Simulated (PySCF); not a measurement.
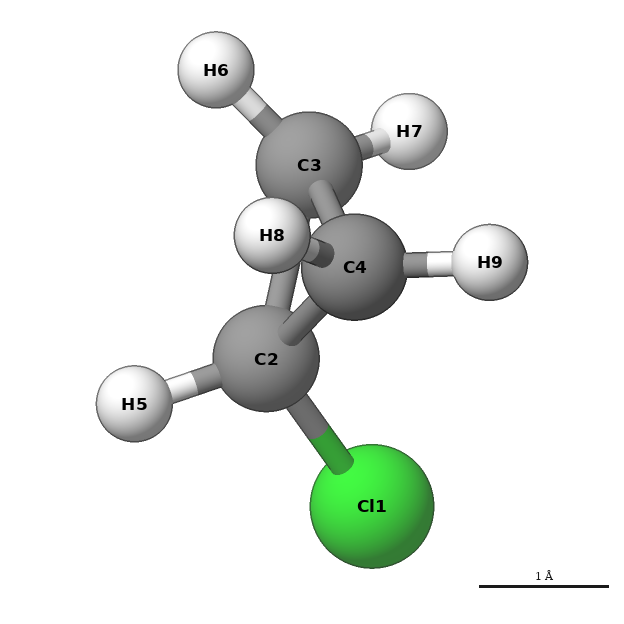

Geometry: a frame of a GFN2-xTB molecular-dynamics simulation, not a minimum.

Give the bond lengths.

| bond | length (Å) | order |
| --- | --- | --- |
| Cl1–C2 | 1.717 | single |
| C2–C3 | 1.547 | single |
| C2–C4 | 1.553 | single |
| C2–H5 | 1.102 | single |
| C3–C4 | 1.586 | single |
| C3–H6 | 1.049 | single |
| C3–H7 | 1.046 | single |
| C4–H8 | 1.090 | single |
| C4–H9 | 1.071 | single |

The PBE0/pcSseg-1 NMR shielding run behind this (9 atoms in its input) took 12 s on one thread (processor not recorded).
